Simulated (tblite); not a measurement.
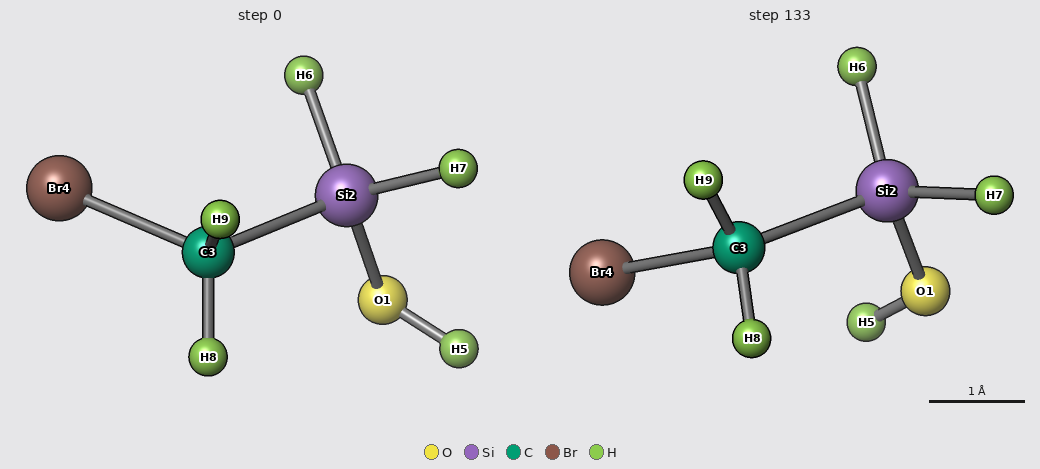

The structure of CH5BrOSi before (left) and after (right) a relaxation, at one scale.

Style: ball-and-stick. Shown at a tilt.

Level of theory: GFN2-xTB geometry optimisation, gas phase (tblite). 

Question: Summarise the run.

Answer: After 133 geometry steps the energy has fallen by 0.459 eV. The largest move after the best rigid fit is that of H5, 1.39 Å. Largest moves by element: H 1.39 Å, Br 1.01 Å, O 0.35 Å, Si 0.26 Å, C 0.13 Å. Some distances before and after: O1–Si2 1.716 → 1.616 Å, C3–Br4 1.908 → 1.958 Å, Si2–C3 1.880 → 1.915 Å, O1–H5 0.989 → 0.956 Å. Bond angles that change, for instance: Si2–O1–H5 109.1° → 122.8°, H6–Si2–H7 107.6° → 116.0°, Br4–C3–H9 113.4° → 106.0°. Among other motions, groups turn about O1–Si2 by about 150°, Si2–C3 by about 40°. The run took 0.98 s on 1 thread of Arm Neoverse N1, on a shared host.
